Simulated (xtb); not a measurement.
# SnSiH4OF2 (SMILES [F][SnH]([F])[O][SiH3]) at GFN2-xTB

What is the vertical ionisation energy of SnSiH4OF2 at GFN2-xTB? 

Program for the calculation: xtb 6.7.1.

17 further runs of the same task are left out: 17 set aside as unsound or not needed.

## 1. The molecule

SnSiH4OF2 has 9 atoms, charge 0, and is taken as a singlet. As SMILES, `[F][SnH]([F])[O][SiH3]`. The coordinates come from a PBE0-D4/def2-TZVP relaxation. This is one conformer, not always the lowest.

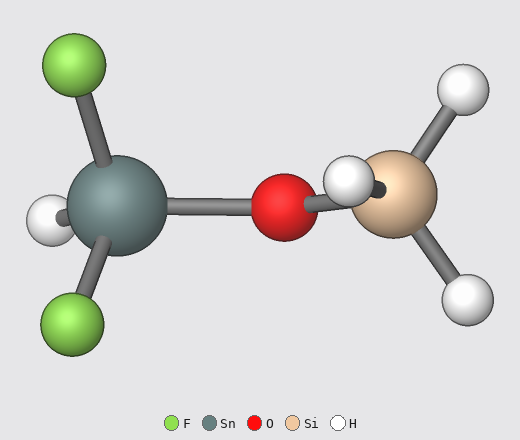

Viewed from a chosen angle; fluorine green, tin teal, oxygen red, silicon light orange, hydrogen white.

## 2. Energy and gradient at GFN2-xTB

xcontrol

```
$chrg 0
$spin 0
$end
```

struc.xyz

```xyz
9

F      1.79320000    -1.78740000    -0.60120000
Sn     1.45760000    -0.44590000     0.70140000
F      2.33170000     1.09140000     0.00690000
O     -0.42170000    -0.07890000     0.63150000
Si    -1.52080000     0.40410000    -0.49620000
H      2.02580000    -0.87600000     2.22470000
H     -0.87910000     0.54950000    -1.82910000
H     -2.60120000    -0.61100000    -0.57500000
H     -2.09680000     1.70770000    -0.08030000
```

Started as:

```sh
$ xtb struc.xyz --gfn2 -I xcontrol --grad --parallel 1 > xtb.out 2> xtb.err
```

The log of the run:

```text
* xtb version 6.7.1
[...]
          :  # basis functions                  36          :
[...]
          :  # electrons                        32          :
[...]
          :  Hamiltonian                  GFN2-xTB          :
[...]
          :  net charge                          0          :
          :  unpaired electrons                  0          :
[...]
   *** convergence criteria satisfied after 15 iterations ***
[...]
         ::                     SUMMARY                     ::
         :::::::::::::::::::::::::::::::::::::::::::::::::::::
         :: total energy             -19.490431814261 Eh    ::
         :: gradient norm              0.023853440808 Eh/a0 ::
         :: HOMO-LUMO gap              3.300550653334 eV    ::
         ::.................................................::
         :: SCC energy               -19.534569625560 Eh    ::
         :: -> isotropic ES            0.046765836065 Eh    ::
         :: -> anisotropic ES         -0.000694409061 Eh    ::
         :: -> anisotropic XC         -0.003569064093 Eh    ::
         :: -> dispersion             -0.005541321042 Eh    ::
         :: repulsion energy           0.044137811299 Eh    ::
         :: add. restraining           0.000000000000 Eh    ::
         :: total charge               0.000000000000 e     ::
         :::::::::::::::::::::::::::::::::::::::::::::::::::::
[...]
        16        2.0000           -0.4268456             -11.6151 (HOMO)
        17                         -0.3055526              -8.3145 (LUMO)
[...]
     #   Z          covCN         q      C6AA      α(0)
     1   9 F        0.710    -0.256    11.844     4.064
     2  50 Sn       3.310     0.523   324.947    33.786
     3   9 F        0.710    -0.257    11.849     4.065
     4   8 O        1.544    -0.429    21.496     6.255
     5  14 Si       3.688     0.535    96.400    18.808
     6   1 H        0.931     0.115     1.655     2.012
     7   1 H        0.911    -0.075     4.763     3.414
     8   1 H        0.912    -0.077     4.836     3.440
     9   1 H        0.912    -0.078     4.848     3.444
[...]
molecular dipole:
                 x           y           z       tot (Debye)
 q only:       -0.502      -0.061       0.805
   full:       -0.255      -0.199       1.206       3.175
molecular quadrupole (traceless):
[...]
          | TOTAL ENERGY              -19.490431814261 Eh   |
          | GRADIENT NORM               0.023853440808 Eh/α |
          | HOMO-LUMO GAP               3.300550653334 eV   |
           -------------------------------------------------
[...]
```

Standard error:

```text
normal termination of xtb
```

Run time: 0.03 s. Hardware: 1 thread of Intel Xeon 6975P-C (Granite Rapids), shared host.

## 3. The doublet cation, same level

.CHRG

```
1
```

.UHF

```
1
```

start.xyz

```xyz
9
F2H4OSiSn
F      1.79320    -1.78740    -0.60120
Sn     1.45760    -0.44590     0.70140
F      2.33170     1.09140     0.00690
O     -0.42170    -0.07890     0.63150
Si    -1.52080     0.40410    -0.49620
H      2.02580    -0.87600     2.22470
H     -0.87910     0.54950    -1.82910
H     -2.60120    -0.61100    -0.57500
H     -2.09680     1.70770    -0.08030
```

Started as:

```sh
$ xtb --json --grad -- start.xyz | tee xtb.out
```

The log of the run:

```text
* xtb version 6.7.1
[...]
          :  # basis functions                  36          :
[...]
          :  # electrons                        31          :
[...]
          :  Hamiltonian                  GFN2-xTB          :
[...]
          :  net charge                          1          :
          :  unpaired electrons                  1          :
[...]
   *** convergence criteria satisfied after 24 iterations ***
[...]
         ::                     SUMMARY                     ::
         :::::::::::::::::::::::::::::::::::::::::::::::::::::
         :: total energy             -18.954302720901 Eh    ::
         :: gradient norm              0.078941191582 Eh/a0 ::
         :: HOMO-LUMO gap              4.630402771289 eV    ::
         ::.................................................::
         :: SCC energy               -18.998440532200 Eh    ::
         :: -> isotropic ES            0.133896433000 Eh    ::
         :: -> anisotropic ES         -0.003608637463 Eh    ::
         :: -> anisotropic XC         -0.001449924042 Eh    ::
         :: -> dispersion             -0.004370249864 Eh    ::
         :: repulsion energy           0.044137811299 Eh    ::
         :: add. restraining           0.000000000000 Eh    ::
         :: total charge               1.000000000000 e     ::
         :::::::::::::::::::::::::::::::::::::::::::::::::::::
[...]
        16        1.4595           -0.6461953             -17.5839 (HOMO)
        17                         -0.4760312             -12.9535 (LUMO)
[...]
     #   Z          covCN         q      C6AA      α(0)
     1   9 F        0.710    -0.194    11.185     3.949
     2  50 Sn       3.310     0.548   323.583    33.715
     3   9 F        0.710    -0.196    11.205     3.953
     4   8 O        1.544    -0.345    19.887     6.016
     5  14 Si       3.688     0.575    95.431    18.713
     6   1 H        0.931     0.223     0.987     1.554
     7   1 H        0.911     0.124     1.586     1.970
     8   1 H        0.912     0.133     1.516     1.926
     9   1 H        0.912     0.133     1.515     1.925
[...]
molecular dipole:
                 x           y           z       tot (Debye)
 q only:       -1.920       0.314       0.341
   full:       -2.092       0.290       0.606       5.585
molecular quadrupole (traceless):
[...]
          | TOTAL ENERGY              -18.954302720901 Eh   |
          | GRADIENT NORM               0.078941191582 Eh/α |
          | HOMO-LUMO GAP               4.630402771289 eV   |
           -------------------------------------------------
[...]
```

Standard error:

```text
normal termination of xtb
```

Wall time 0.034 s (1 thread of Intel Xeon 6975P-C (Granite Rapids), shared host).

## 4. Results

At GFN2-xTB:

| quantity | value |
| --- | --- |
| singlet SnSiH4OF2: total energy | -19.49043 Eh |
| singlet SnSiH4OF2: dipole moment | 3.17 D |
| singlet SnSiH4OF2: HOMO energy | -11.62 eV |
| singlet SnSiH4OF2: LUMO energy | -8.31 eV |
| singlet SnSiH4OF2: HOMO–LUMO gap | 3.30 eV |
| singlet SnSiH4OF2: dispersion energy | -14.55 kJ/mol |
| singlet SnSiH4OF2: largest force on an atom | 0.629 eV/Å |
| singlet SnSiH4OF2: mean polarisability (D4 model) | 79.3 bohr³ |
| doublet cation: total energy | -18.95430 Eh |
| doublet cation: HOMO energy (partly filled) | -17.58 eV |
| doublet cation: LUMO energy | -12.95 eV |
| doublet cation: dispersion energy | -11.47 kJ/mol |
| doublet cation: largest force on an atom | 2.900 eV/Å |
| doublet cation: mean polarisability (D4 model) | 73.7 bohr³ |
| vertical ionisation energy (to the doublet cation) | 14.589 eV |

The vertical ionisation energy comes to 14.59 eV (336 kcal/mol). The largest force (singlet SnSiH4OF2) is 0.63 eV/Å: the shape isn't a stationary point for this species at this level. No empirical shift is applied, and without it xTB methods put this difference several eV too high. Mulliken charges (singlet SnSiH4OF2) run from -0.43 on O4 to +0.53 on Si5. Mulliken charges (doublet cation) run from -0.34 on O4 to +0.57 on Si5.
